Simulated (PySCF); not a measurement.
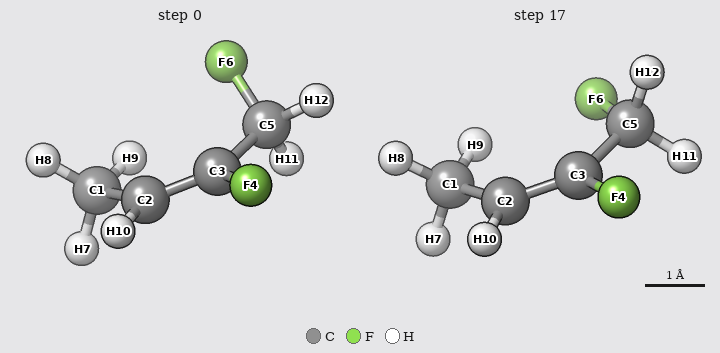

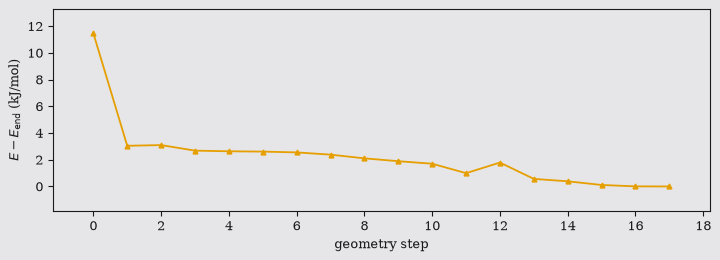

First and last geometry of a relaxation of C$_{4}$H$_{6}$F$_{2}$, with the history of the run. The picture is a ball-and-stick view, seen from a free direction.

The start comes from GFN2-xTB. Its atoms were then displaced at random by about 0.01 Å.

Level of theory: PBE0-D3(BJ)/def2-SVP geometry optimisation, gas phase in PySCF 2.14.0, density-fitted response routines. 

Q: What do the curves and the structures tell?

A: It converged. Over 17 geometry steps the energy falls by 11.5 kJ/mol. The largest moves after the best rigid fit, 0.91 Å, are those of F6 and H11. By element the largest moves are F 0.91 Å, H 0.90 Å, C 0.18 Å. Near-neighbour distances that change, for instance: C1–C2 1.521 → 1.492 Å, C5–H11 1.080 → 1.105 Å, C1–H9 1.072 → 1.095 Å, C1–H8 1.083 → 1.102 Å. Bond angles that change, for instance: F4–C3–C5 114.5° → 107.9°, C2–C3–C5 128.2° → 132.7°, C3–C5–H11 112.5° → 108.5°. Among other motions, groups turn about C3–C5 by about 50°.

Time and hardware: the PBE0-D3(BJ)/def2-SVP geometry optimisation behind this (12 atoms in its input) took 75 s on one thread of Arm Neoverse V2, with a peak memory of 0.47 GiB. The host was shared with other jobs, which can slow a run.
